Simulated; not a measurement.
CH5FSi and related structures: several calculations on one system

**1. Relaxation**

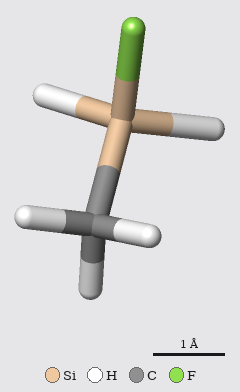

Starting structure of CH₅FSi. The picture is a stick view, seen from a free direction.

It is one of the separated products of a reaction.

Theory: RKS PBE0-D4/def2-TZVP.

Input
```yaml
crystal:
  periodic: [false, false, false]
  atoms:
    - {symbol: Si, position_ang: [-0.909775, -1.191150, -0.478528]}
    - {symbol: H, position_ang: [-1.978848, -2.013859, -1.098518]}
    - {symbol: H, position_ang: [-0.413761, -1.853656, 0.751976]}
    - {symbol: C, position_ang: [-1.444594, 0.552086, -0.177672]}
    - {symbol: F, position_ang: [0.321196, -1.190250, -1.530399]}
    - {symbol: H, position_ang: [-2.237432, 0.575421, 0.575383]}
    - {symbol: H, position_ang: [-0.603700, 1.148467, 0.183462]}
    - {symbol: H, position_ang: [-1.829737, 1.009253, -1.091866]}
basis:
  gaussian: {orbitals: def2-TZVP}
hamiltonian: {xc: pbe0, dispersion: d4}
relax: {f_tol: 0.005, max_steps: 200}
```

Run as
```bash
dft run in.yaml --threads 8 --pin off --events-out ev --progress --plain --max-ram 19148MiB
```

### Where does the relaxation end?

After 6 accepted moves (7 points after the start) the energy has fallen by 0.61 kJ/mol. The largest force component goes from 0.45 to 0.0033 eV/Å. The line search rejected the trial step at point 5 of the run, counted from 0. The largest move after the best rigid fit is that of H7, 0.046 Å. Largest moves by element: H 0.046 Å, F 0.029 Å, Si 0.018 Å, C 0.006 Å. Among the contacts that change: Si1–F5 1.619 → 1.604 Å, Si1–C4 1.848 → 1.853 Å. The run took 6 s on 8 threads of Arm Neoverse V1, with other jobs on the host.

History of the run:

```tsv
step	E − E(0), kJ/mol	largest force component, eV/Å	note
0	0.00	0.4460	
1	-0.40	0.2591	
2	-0.58	0.0393	
3	-0.59	0.0122	
4	-0.61	0.0240	
5	-0.60	0.0330	rejected
6	-0.61	0.0016	
7	-0.61	0.0033
```

The structure at the end:

```xyz
8

Si   -0.8977   -1.1955   -0.4907
H    -1.9961   -2.0127   -1.0657
H    -0.3926   -1.8377    0.7492
C    -1.4402    0.5490   -0.1788
F     0.3047   -1.1981   -1.5526
H    -2.2603    0.5612    0.5449
H    -0.6220    1.1488    0.2261
H    -1.7925    1.0213   -1.0985
```

**2. Relaxation**

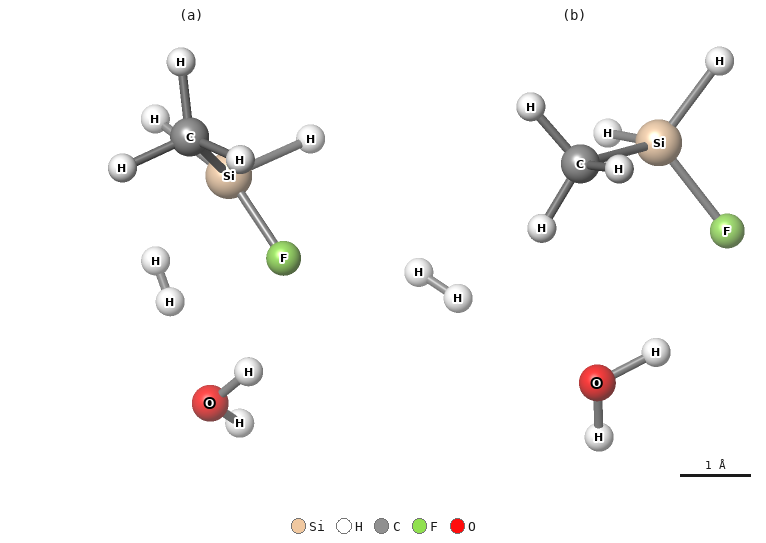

The structure of CH9FOSi (started from a transition state, displaced along its imaginary mode) before (left) and after (right) a relaxation, at one scale.

Style: ball-and-stick. Shown from a free direction.

Method: RKS PBE0-D4/def2-TZVP.

The input:
```yaml
crystal:
  periodic: [false, false, false]
  atoms:
    - {symbol: Si, position_ang: [-0.514230, -0.675226, 0.024826]}
    - {symbol: H, position_ang: [0.913989, -0.212977, 1.102012]}
    - {symbol: H, position_ang: [-0.493111, -2.031719, -0.576287]}
    - {symbol: H, position_ang: [-0.847060, -1.180381, 1.487207]}
    - {symbol: C, position_ang: [-1.907417, 0.546697, -0.123080]}
    - {symbol: H, position_ang: [1.929961, 0.544151, -0.761363]}
    - {symbol: F, position_ang: [0.308242, -0.121091, -1.113562]}
    - {symbol: H, position_ang: [1.413644, -0.001408, 0.789390]}
    - {symbol: O, position_ang: [2.514074, 0.697854, -0.161472]}
    - {symbol: H, position_ang: [-2.849936, 0.096836, 0.183173]}
    - {symbol: H, position_ang: [-1.730044, 1.411141, 0.524796]}
    - {symbol: H, position_ang: [-1.953831, 0.884319, -1.149708]}
    - {symbol: H, position_ang: [3.215620, 0.041804, -0.225933]}
basis:
  gaussian: {orbitals: def2-TZVP}
hamiltonian: {xc: pbe0, dispersion: d4}
relax: {f_tol: 0.005, max_steps: 200}
```

Run as
```bash
dft run in.yaml --threads 8 --pin off --events-out ev --progress --plain --max-ram 19148MiB
```

Summarise the run.

Answer. After 29 accepted moves (30 points after the start) the energy has fallen by 315.0 kJ/mol. Largest force component: 7.1 eV/Å at the start, 0.0022 eV/Å at the end. The line search rejected the trial step at point 23 of the run, counted from 0. H2 moves most after the best rigid fit: 1.77 Å. Largest moves by element: H 1.77 Å, F 1.14 Å, Si 0.83 Å, O 0.67 Å, C 0.46 Å. Among the contacts that change: Si1–H2 1.848 → 4.129 Å, Si1–H8 2.181 → 3.781 Å, H2–H8 0.626 → 0.749 Å, H6–O9 0.851 → 0.963 Å. Among the angles between lasting bonds that change: H4–Si1–F7 158.2° → 106.6°, H4–Si1–C5 97.2° → 112.5°, H3–Si1–H4 94.9° → 109.9°.

**3. Reaction**

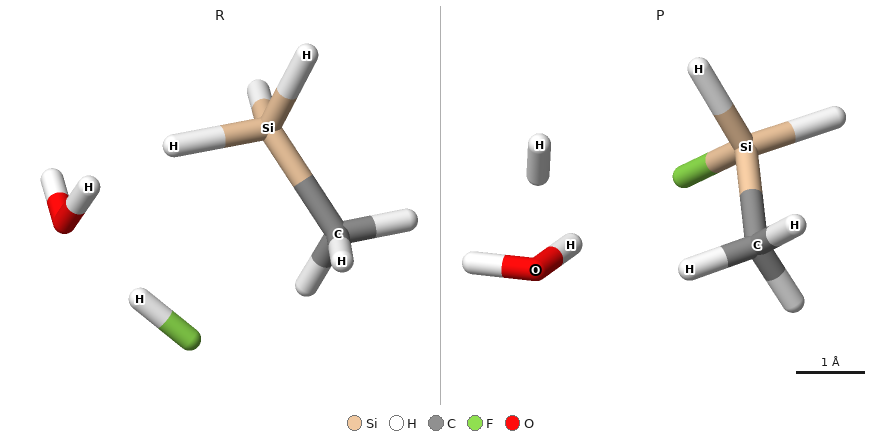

Reactant (R) and product (P) of one elementary step of CH₉FOSi. The picture is a stick view, seen at a tilt.

Stationary points at PBE0-D4/def2-TZVP, single-point energies with wB97X-V (def2-TZVPP where no basis is named). The energies are electronic, without zero-point or thermal terms, and both ends are the minima reached downhill from the saddle, with any fragments still in contact.

Question: Predict the saddle point between them and the barrier.

Answer: Counted by bonded pieces, R holds CH₆Si + HF + H₂O and P holds CH₅FSi + H₂ + H₂O. From R over the saddle to P, bonds form: F–Si (3.92 → 1.85 → 1.62 Å), H–H (1.91 → 1.03 → 0.75 Å), H–O (1.63 → 1.05 → 0.96 Å). Bonds break: H–Si (1.50 → 1.66 → 4.13 Å), F–H (0.95 → 1.37 → 2.03 Å), H–O (0.97 → 1.19 → 2.56 Å). The saddle has one imaginary mode, 909i cm⁻¹. With wB97X-V the barrier is 141.5 kJ/mol from R and 225.9 kJ/mol from P, and P lies 84.4 kJ/mol below R.

The saddle point in the same view, with dashed sticks for the bonds that form or break:

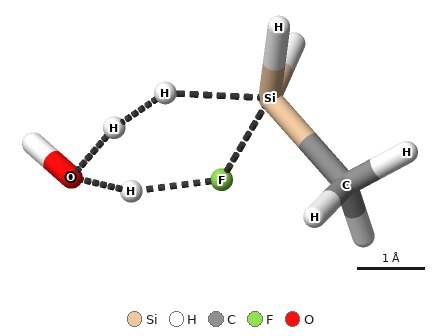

**4. Path**

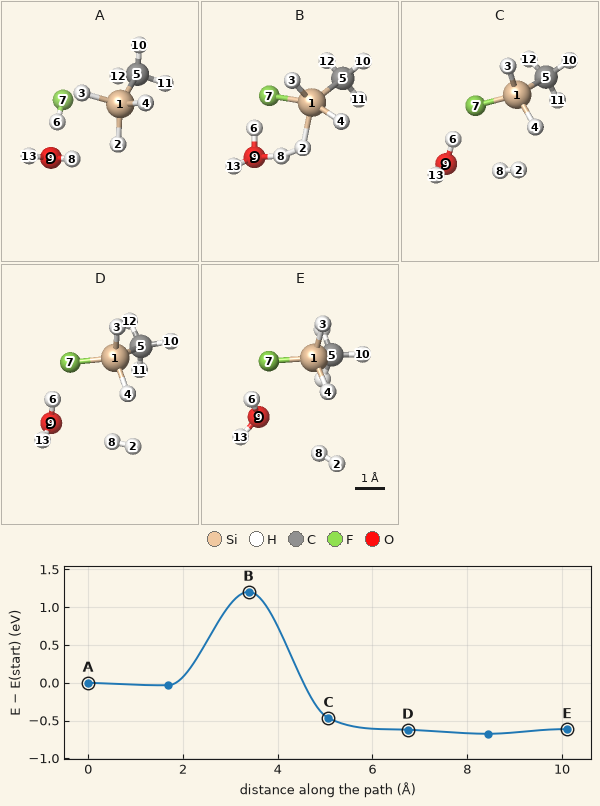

A search for the minimum-energy path of CH₉FOSi by the nudged elastic band. Images are numbered from 0 (start) to 6 (end). Frames A to E are images 0, 2, 3, 4, 6. A ball-and-stick model, seen from a free direction.

The calculation used an electronic-structure code, RKS PBE0-D4/def2-SVP.

The input:
```yaml
crystal:
  periodic: [false, false, false]
  atoms:
    - {symbol: Si, position_ang: [-0.759792, -0.819864, 0.900601]}
    - {symbol: H, position_ang: [0.376161, -0.113783, 1.578645]}
    - {symbol: H, position_ang: [-0.152051, -1.864803, 0.031380]}
    - {symbol: H, position_ang: [-1.530070, -1.497699, 1.976729]}
    - {symbol: C, position_ang: [-1.791273, 0.382463, -0.075406]}
    - {symbol: H, position_ang: [1.546074, 0.927495, -1.388331]}
    - {symbol: F, position_ang: [0.893655, 1.236804, -2.002396]}
    - {symbol: H, position_ang: [1.964719, 0.091765, 0.529374]}
    - {symbol: O, position_ang: [2.518435, 0.301202, -0.233642]}
    - {symbol: H, position_ang: [-2.625470, -0.134199, -0.555654]}
    - {symbol: H, position_ang: [-2.199780, 1.159351, 0.574525]}
    - {symbol: H, position_ang: [-1.182467, 0.854971, -0.849749]}
    - {symbol: H, position_ang: [2.941759, -0.523702, -0.486075]}
basis:
  gaussian: {orbitals: def2-SVP}
hamiltonian: {xc: pbe0, dispersion: d4}
neb:
  images: 5
  climbing: true
  max_iterations: 40
  initial_path: idpp
  final_atoms:
    - {symbol: Si, position_ang: [-0.909775, -1.191150, -0.478528]}
    - {symbol: H, position_ang: [1.149153, 0.413038, 2.720964]}
    - {symbol: H, position_ang: [-1.978848, -2.013859, -1.098518]}
    - {symbol: H, position_ang: [-0.413761, -1.853656, 0.751976]}
    - {symbol: C, position_ang: [-1.444594, 0.552086, -0.177672]}
    - {symbol: H, position_ang: [1.709274, 0.209748, -1.037768]}
    - {symbol: F, position_ang: [0.321196, -1.190250, -1.530399]}
    - {symbol: H, position_ang: [1.340767, 0.551136, 2.010696]}
    - {symbol: O, position_ang: [1.970803, 0.921786, -0.444376]}
    - {symbol: H, position_ang: [-2.237432, 0.575421, 0.575383]}
    - {symbol: H, position_ang: [-0.603700, 1.148467, 0.183462]}
    - {symbol: H, position_ang: [-1.829737, 1.009253, -1.091866]}
    - {symbol: H, position_ang: [2.926554, 0.867979, -0.383354]}
```

Launched with:
```bash
dft run in.yaml --threads 8 --pin off --events-out ev --progress --plain --max-ram 19148MiB
```

Describe the mechanism and the energy profile.

Forward barrier 1.20 eV, backward barrier 1.82 eV, with image 2 at the top; the reaction energy is −0.61 eV. Image 5 lies below both ends, at −0.67 eV, so an end isn't at the bottom of its valley. Breaking: H6–F7 (0.95 → 1.38 at the top → 2.03 Å), H8–O9 (0.97 → 1.20 at the top → 2.56 Å), Si1–H2 (1.50 → 1.68 at the top → 4.13 Å). Forming: H2–H8 (1.91 → 1.02 at the top → 0.75 Å), H6–O9 (1.63 → 1.04 at the top → 0.96 Å), Si1–F7 (3.92 → 1.85 at the top → 1.62 Å). The band converged in 26 iterations. The largest component of the band force went from 4 to 0.047 eV/Å. The climbing image converged on the top of the path. The largest force component is 0.25 eV/Å at the start and 0.91 eV/Å at the end; unless such forces sit on atoms held in place, that end is no minimum, and the barrier measured from it can be far off.

Cost: 2.4 min on 8 threads of Arm Neoverse V1, with other jobs on the host.
